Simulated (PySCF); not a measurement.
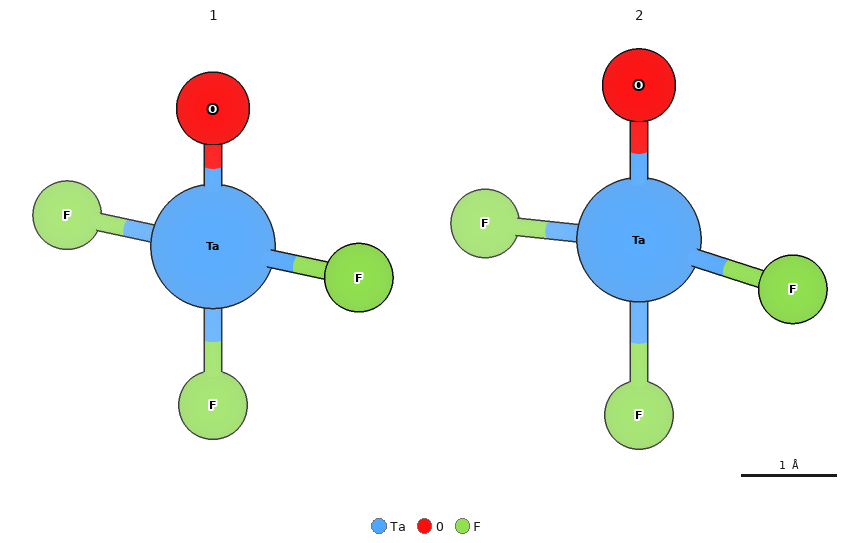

Two geometries of TaOF$_{3}$, drawn at one scale. One is the start of a relaxation, the other its converged end. Style: ball-and-stick. Shown at a tilt.

The calculation used PySCF, RKS r2SCAN, Ta def2-SVP with ECP60, O def2-SVP, F def2-SVP; non-relativistic Hamiltonian with scalar-relativistic core potentials; density fitting. (symmetry kept (C2v))

Q: Which of the two is the end point?

A: Structure 2 is the relaxed one. The atom that moves furthest after the best rigid fit is the O atom (0.26 Å). Largest moves by element: O 0.26 Å, F 0.15 Å, Ta 0.08 Å. Some distances before and after: F–Ta 1.789 → 1.976 Å, O–Ta 1.554 → 1.740 Å, F–Ta 1.789 → 1.897 Å. Bond angles that change, for instance: F–Ta–F 180.0° → 168.6°, O–Ta–F 90.0° → 95.7°, F–Ta–F 90.0° → 84.3°. The energy falls by 62.5 kcal/mol in 7 geometry steps. Largest force component: 17 eV/Å at the start, 0.0032 eV/Å at the end.

Time and hardware: the PySCF run behind this (5 atoms in its input) took 20 s of wall time on 2 threads of Arm Neoverse V2. The host was shared, so the time is rough.
